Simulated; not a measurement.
Run report: Ti₄W, band-structure calculation

Ti₄W (Cmmm, 5 atoms in the cell), computed with DFT PBE, scalar-relativistic, plane waves, PAW, no spin polarisation.

The structure was made by a generator, so it may or may not be a known phase.

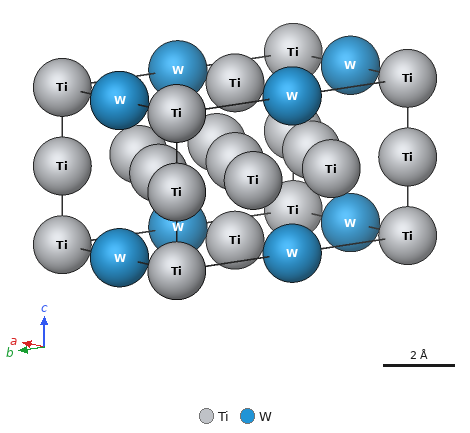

Fig. 1: The structure (spheres-only view of the cell 2 times as large as that of the calculation, set on its symmetry axes, seen at an oblique angle).

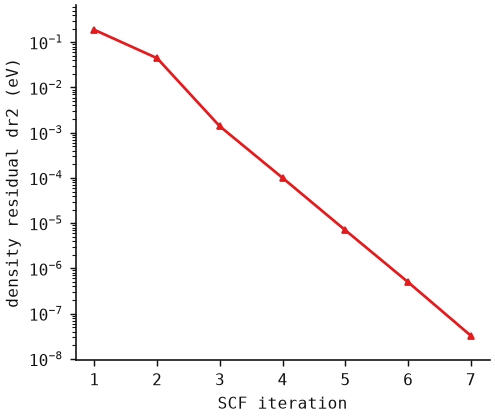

Fig. 2: Convergence of the self-consistent field: density residual dr2 against the SCF iteration. The residual falls at every step.

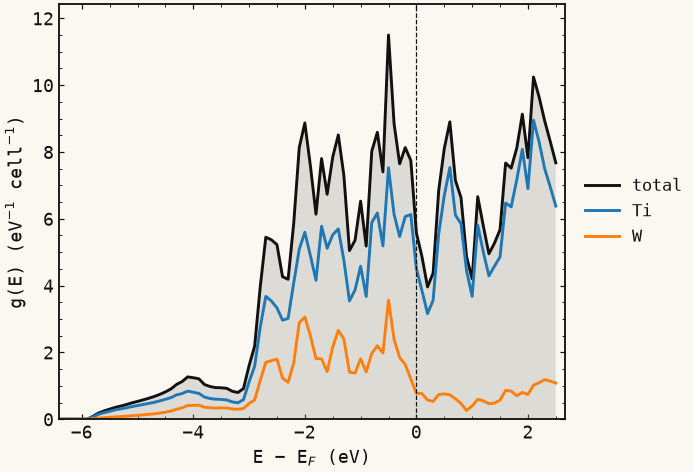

Fig. 3: Density of states (projected on Löwdin-orthogonalised atomic shells), with energies from the Fermi level. There are states at the Fermi level: a metal at this level of theory.

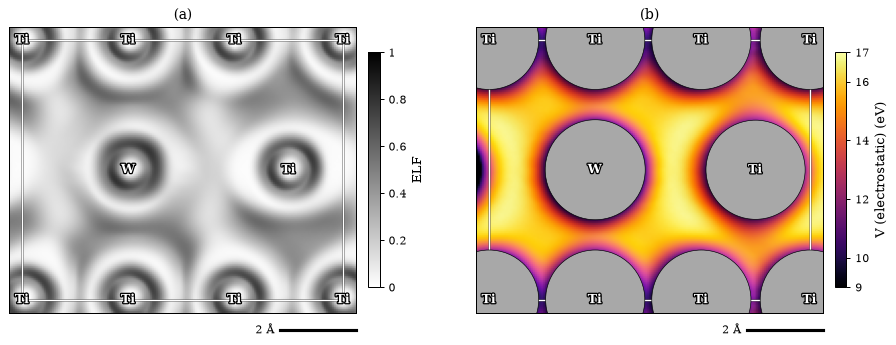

Fig. 4: (a) ELF; (b) electrostatic potential energy of an electron on the (101) plane of the conventional cell. Grey discs, where drawn, cover atomic cores. The strong features right at Ti and W lie inside the PAW spheres (semicore, d or f shells) and say nothing about bonding. Outside the cores the potential energy rises away from the atoms and is highest about 2.0 Å from the nearest atoms; outside the discs it spans about 7 eV, and its zero is arbitrary. In a PAW calculation such maps are meaningful between the atoms, not at the nuclei.

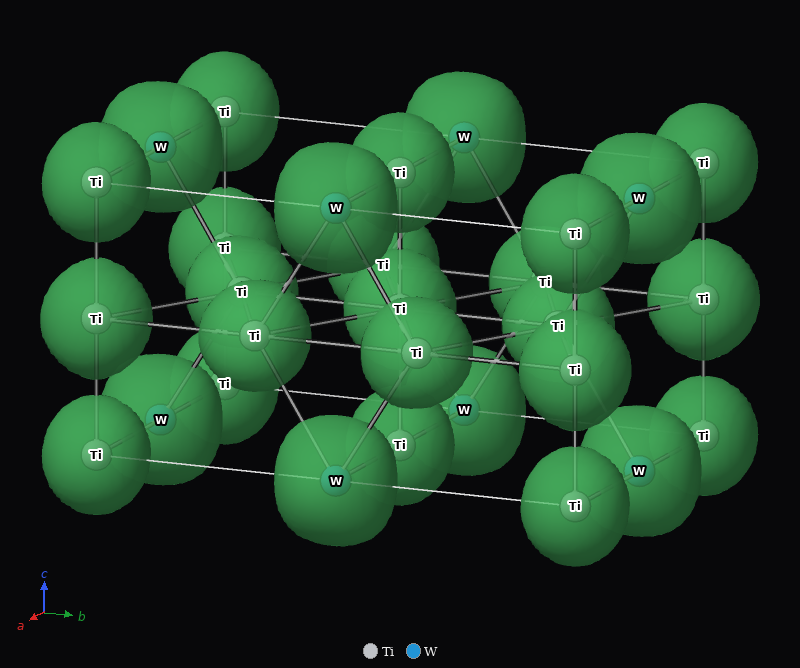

Fig. 5: Isosurface of the valence charge density (pseudo) at 0.6 e/Å³ (green), seen slightly off an axis. Sticks mark near contacts. The outline is the cell set on symmetry axes. At this value the density breaks into separate islands; it holds about 75 % of the electrons treated as valence (semicore included). It is pinched off along the Ti–Ti (2.26 Å), Ti–W (2.55 Å) and Ti–W (2.67 Å) contacts. On the grid the lowest density along these lines, outside the cores, is 0.51 e/Å³ (Ti–Ti, 2.26 Å), 0.43 e/Å³ (Ti–W, 2.55 Å) and 0.36 e/Å³ (Ti–W, 2.67 Å).

These pictures come from the run below.

The input
```yaml
crystal:
  lattice:
    - [2.5494086961, -4.2047895364, 0.0]
    - [2.5494086961, 4.2047895364, 0.0]
    - [0.0, 0.0, 4.5145970692]
  atoms:
    - { symbol: Ti, position: [0.3309461407, 0.6690538593, 0.5] }
    - { symbol: Ti, position: [0.6690538593, 0.3309461407, 0.5] }
    - { symbol: Ti, position: [0.0, 0.0, 0.5] }
    - { symbol: Ti, position: [0.0, 0.0, 0.0] }
    - { symbol: W, position: [0.5, 0.5, 0.0] }
basis:
  ecutwfc: 420
kpoints:
  mp_grid: { grid: [10, 10, 8] }
  band_path:
    path:
      - [[0.0, 0.0, 0.0], [-0.5, 0.5, 0.0], [-0.34190315, 0.65809685, 0.0]]
      - [[0.34190315, 0.34190315, 0.0], [0.0, 0.0, 0.0], [0.0, 0.0, 0.5], [0.34190315, 0.34190315, 0.5]]
      - [[-0.34190315, 0.65809685, 0.5], [-0.5, 0.5, 0.5], [-0.5, 0.5, 0.0]]
      - [[0.0, 0.0, 0.0], [0.0, 0.5, 0.0], [0.0, 0.5, 0.5], [0.0, 0.0, 0.5], [-0.5, 0.5, 0.5]]
    npoints: 14
hamiltonian:
  xc: pbe
scf:
  occupations: { method: gaussian, width: 0.1 }
  n_extra_bands: 12
output:
  forces: true
  stress: true
  eigenvalues: true
  populations: true
  dos: { projected: true, de: 0.02, nscf_kmesh: { grid: [12, 12, 10] } }
  bader: true
  write_density: true
  write_potential: true
  elf: true
  volumetric_format: npy
```

Command:
```bash
dft run input.yaml --threads 1 --pin off --max-ram 2560MiB --backend cpu --events-out ev --progress --plain --runs-dir out
```

What the program printed
```
scf.n_extra_bands = 12 over 31 filled bands (N_el = 62.0): the run solves 43 bands
Engine: dft, aarch64-unknown-linux-gnu
Pseudopotentials: kind: paw
Pseudopotential: Ti, paw, valence charge 12, recommended cutoff 420 eV (normal), Ti.paw
Pseudopotential: W, paw, valence charge 14, recommended cutoff 420 eV (normal), W.paw
Functional definition: PBE
  parameter kappa = 0.804
  parameter beta = 0.06672455060314922
  exchange = pbe_x(kappa = kappa, mu = beta*pi^2/3)
  correlation = pbe_c(beta = beta)
Crystal: 5 atoms, lattice volume = 96.790 Å³
Basis set: ecut = 420 eV, 1885 PW (Γ), exchange–correlation on 72×72×64 points (8 copies of the dense FFT grid, shifted against one another)
Bands: 43, of which v1, the nominal top of the filled ones, is band 31 counted from 1 (30 counted from 0)
Symmetry: 8 space group operations
Space group: Cmmm (ITA 65), of the structure as read, at distance tolerance 4.6e-5 Å
k-points: 155 of 800
Non-local potential: Ti, projectors of the file, l = 0: 3, l = 1: 2, l = 2: 3, l = 3: 1
Non-local potential: W, projectors of the file, l = 0: 3, l = 1: 2, l = 2: 2, l = 3: 1
PAW form: soft (Blöchl's): semilocal exchange-correlation on the pseudo side does not see the compensation charge
PAW one-centre angular grid: Ti, 590 points (default); XC on 64 Gauss nodes
PAW one-centre angular grid: W, 590 points (default); XC on 64 Gauss nodes
Initial density: superposition of atomic densities (neutral atoms: chi_scale 0, normalization atom), corrected by the library's trained network
Initial wavefunctions: pseudopotential atomic-orbital guess
Functional: x = pbe(κ = 0.804, μ = 0.2195149727645171), c = pbe(β = 0.06672455060314922)
SCF iter   1: F=—  HF=-20379.264823 eV  |F-HF|=—  |Δ(HF+E_count)|=         —  Δρ=9.76e-3  dr2=1.88e-1  ethr=1.77e-3  ⟨swp⟩=4.2  Hψ=24031  notcnv=0
preconditioner: auto → Kerker (q_TF=auto, 2.533 Å⁻¹)  [metal: Δε(μ)=0.000 eV  Ē_g=3.431 eV  σ=0.100 eV  W_gap=0.00  n_scr=22 (ndim 8)  ℏωp=17.7 eV  f_vac=0.000  D(μ)=4.74/eV (n_scr^D=44)]
SCF iter   2: F=—  HF=-20379.249616 eV  |F-HF|=—  |Δ(HF+E_count)|=   1.52e-2  Δρ=4.93e-3  dr2=4.44e-2  ethr=3.03e-4  ⟨swp⟩=1.0  Hψ=7905  notcnv=0
SCF iter   3: F=—  HF=-20379.245010 eV  |F-HF|=—  |Δ(HF+E_count)|=   4.61e-3  Δρ=9.34e-4  dr2=1.38e-3  ethr=7.16e-5  ⟨swp⟩=2.0  Hψ=7135  notcnv=0
SCF iter   4: F=—  HF=-20379.244816 eV  |F-HF|=—  |Δ(HF+E_count)|=   1.93e-4  Δρ=2.12e-4  dr2=1.00e-4  ethr=2.23e-6  ⟨swp⟩=2.0  Hψ=7480  notcnv=0
SCF iter   5: F=—  HF=-20379.244803 eV  |F-HF|=—  |Δ(HF+E_count)|=   1.32e-5  Δρ=7.16e-5  dr2=6.96e-6  ethr=1.62e-7  ⟨swp⟩=2.0  Hψ=7469  notcnv=0
SCF iter   6: F=—  HF=-20379.244732 eV  |F-HF|=—  |Δ(HF+E_count)|=   7.17e-5  Δρ=2.17e-5  dr2=4.95e-7  ethr=1.12e-8  ⟨swp⟩=2.0  Hψ=7530  notcnv=0
SCF iter   7: F=-20379.244732 eV  HF=-20379.244732 eV  |F-HF|=1.33e-8  |Δ(HF+E_count)|=   6.01e-8  Δρ=5.93e-6  dr2=3.24e-8  ethr=1.61e-10  ⟨swp⟩=13.1  Hψ=41992  notcnv=0
SCF 1 converged in 7 iterations: F = -20379.244732 eV  dr2 = 3.24e-8
  greatest PAW one-centre occupation: 1.000 electrons in one spin orbital (limit 2), on the W atom at site 4 (counted from 0), in its partial waves of l = 0
NSCF: frozen V_eff on 158 k-points
NSCF: frozen V_eff on 258 k-points
SCF converged after 7 iterations
Free energy (F): -20379.244732 eV
Harris-Foulkes:  -20379.244732 eV  (|F-HF|=1.33e-8)
Internal energy: -20379.221317 eV  (E = F + TS)
E sigma→0 (E₀):  -20379.233025 eV
Entropy (-TS):   -0.023414 eV (-4.683 meV/atom)
Fermi energy:    12.500342 eV
--- Per-component energies (eV) ---
  E_band       = -863.933482
  E_kinetic    = 1544.355649
  E_local      = -4838.634107  (includes V_loc(G=0)·N_el)
  E_nonlocal   = 42.589784
  E_hartree    = 1963.421437
  E_xc         = -654.246322
  E_vxc        = -723.345930  (∫ρ·V_xc dr)
  E_paw        = -12757.603098  (= ΣΔE_a)
  E_vpaw       = -815.735341  (= ΣTr[D̂ρ^β])
  E_aug_tail   = 0.000448  (compensation charges beyond the density's cutoff)
  E_ewald      = -5679.105108
  E_smearing   = -0.023414  (= −TS)
  E_closure    = -0.000000  (closes the sum)
  Σ components = -20379.244732   (vs F -20379.244732, Δ=0.00e0)
--- Forces (eV/Å), atoms counted from 1 ---
  atom   1  Ti     0.00000000    -0.00006458     0.00000000
  atom   2  Ti     0.00000000     0.00006458     0.00000000
  atom   3  Ti     0.00000000     0.00000000     0.00000000
  atom   4  Ti     0.00000000     0.00000000     0.00000000
  atom   5  W      0.00000000     0.00000000     0.00000000
  max |Σ_I F_I| component: 4.73e-30 eV/Å
--- Stress (GPa, compression-positive) ---
        0.003249       0.000000       0.000000
        0.000000      -0.002321       0.000000
        0.000000       0.000000       0.003272
  P = ⅓ Tr σ = 0.0014 GPa (0.014 kbar)
--- Band table (eV; the first three rows and the last of 155) ---
  k-point 0: bands = ["-60.4710", "-44.0975", "-44.0204", "-43.8764", "-43.3059", "-24.8938", "-24.8263", "-24.7616", "-21.3248", "-20.4651", "-20.4575", "-20.3368", "-20.3301", "-20.3178", "-20.2845", "-20.0265", "-20.0194", "-19.6731", "-19.6260", "-18.6253", "6.6381", "9.7437", "10.3582", "10.5408", "10.5583", "10.9067", "11.1283", "11.4347", "12.0028", "12.5779", "12.6394", "13.0236", "13.0925", "13.2529", "13.5145", "13.5549", "14.3188", "14.3996", "14.5591", "15.3432", "15.6120", "15.8170", "15.9318"]
  k-point 1: bands = ["-60.4710", "-44.0971", "-44.0203", "-43.8575", "-43.3276", "-24.8935", "-24.8286", "-24.7589", "-21.2309", "-20.4650", "-20.4547", "-20.3433", "-20.3277", "-20.3117", "-20.2825", "-20.0218", "-20.0095", "-19.6865", "-19.6366", "-18.7384", "6.7800", "9.7765", "10.3094", "10.5158", "10.5955", "10.9670", "11.2734", "11.4177", "12.0267", "12.3858", "12.6037", "12.9091", "12.9843", "13.4870", "13.5043", "13.8997", "14.2797", "14.3273", "14.4818", "15.4963", "15.5683", "15.6779", "15.6993"]
  k-point 2: bands = ["-60.4710", "-44.0965", "-44.0203", "-43.8036", "-43.3881", "-24.8929", "-24.8343", "-24.7521", "-20.9607", "-20.4649", "-20.4465", "-20.3601", "-20.3190", "-20.3001", "-20.2779", "-20.0081", "-19.9804", "-19.7234", "-19.6641", "-19.0545", "7.1908", "9.8509", "10.0457", "10.4557", "10.7121", "11.0584", "11.1029", "12.0646", "12.1240", "12.1469", "12.5928", "12.7478", "12.9081", "13.4109", "13.7722", "13.8581", "14.3385", "14.5177", "14.6617", "15.2086", "15.3023", "15.4331", "15.7817"]
  k-point 154: bands = ["-60.4709", "-44.0639", "-44.0478", "-43.6695", "-43.5361", "-24.8925", "-24.8439", "-24.7424", "-20.5460", "-20.3765", "-20.3566", "-20.3403", "-20.2839", "-20.1856", "-20.0855", "-19.9902", "-19.9805", "-19.9084", "-19.8086", "-19.7694", "9.1510", "9.9182", "10.1282", "10.8303", "10.8446", "10.9947", "11.0289", "11.2376", "11.4514", "11.7890", "12.6967", "12.8858", "12.9101", "14.0026", "14.1320", "14.2820", "14.4376", "14.5426", "14.6630", "14.6971", "15.0291", "15.1167", "15.5237"]
--- Löwdin populations: 5 sites ---
  site symbol       q [e]
     0     Ti     11.7769
     1     Ti     11.7769
     2     Ti     11.8821
     3     Ti     11.7831
     4      W     14.2783
  spilling = 0.008111 (of n_electrons = 62.000000)
--- Bader charges: 5 sites ---
  site symbol  charge [e]  shift [e]
     0     Ti      0.5519     0.0013
     1     Ti      0.5519     0.0013
     2     Ti     -0.0955     0.0000
     3     Ti      0.5318     0.0004
     4      W     -1.5400     0.0029
  estimated error of the sums over rays = 8.2e-4 e
```

File bader_charges.tsv
```
# site	symbol	x_ang	y_ang	z_ang	partial_charge_e	electrons	volume_ang3	relative_density_drop	shared_charge_e	partial_wave_shift_e
# quadrature_error_electrons = 8.2e-4
0	Ti	2.5494	1.4217	2.2573	0.55187	21.44813	16.17	-	0.55187	0.00129
1	Ti	2.5494	-1.4217	2.2573	0.55187	21.44813	16.17	-	0.55187	0.00129
2	Ti	0.0000	0.0000	2.2573	-0.09548	22.09548	17.98	-	-0.09548	0.00001
3	Ti	0.0000	0.0000	0.0000	0.53177	21.46823	15.35	-	0.53177	0.00035
4	W	2.5494	0.0000	0.0000	-1.54003	75.54003	31.14	-	-1.54003	0.00293
```

File populations.tsv
```
# site	symbol	l	j	q
# orbitals = lowdin
# n_electrons = 62.000000
# spilling = 0.008111
0	Ti	0_3S	-	1.931451
0	Ti	0_4S	-	0.910240
0	Ti	1_3P	-	5.986068
0	Ti	2_3D	-	2.949102
1	Ti	0_3S	-	1.931451
1	Ti	0_4S	-	0.910240
1	Ti	1_3P	-	5.986068
1	Ti	2_3D	-	2.949102
2	Ti	0_3S	-	1.887480
2	Ti	0_4S	-	0.873158
2	Ti	1_3P	-	5.966480
2	Ti	2_3D	-	3.154944
3	Ti	0_3S	-	1.893126
3	Ti	0_4S	-	0.785350
3	Ti	1_3P	-	5.961584
3	Ti	2_3D	-	3.142995
4	W	0_5S	-	1.958109
4	W	0_6S	-	1.023661
4	W	1_5P	-	5.969014
4	W	2_5D	-	5.327521
```

Results in brief

- outcome: converged
- space group (tolerance 0.01 Å): Cmmm (65)
- electrons treated: 62
- free energy: −20379.2447 eV
- Fermi energy: 12.500 eV
- gap on the k-point mesh: none (metallic)
- pressure: 0.00 GPa
- largest force (length of the vector): under 0.001 eV/Å
- hardware: 1 thread of Arm Neoverse V1, 24 GiB of memory available, shared host
- wall time: 2.9 min
- peak memory: 0.9 GiB

Remarks

Spin–orbit coupling is left out, which matters for W.
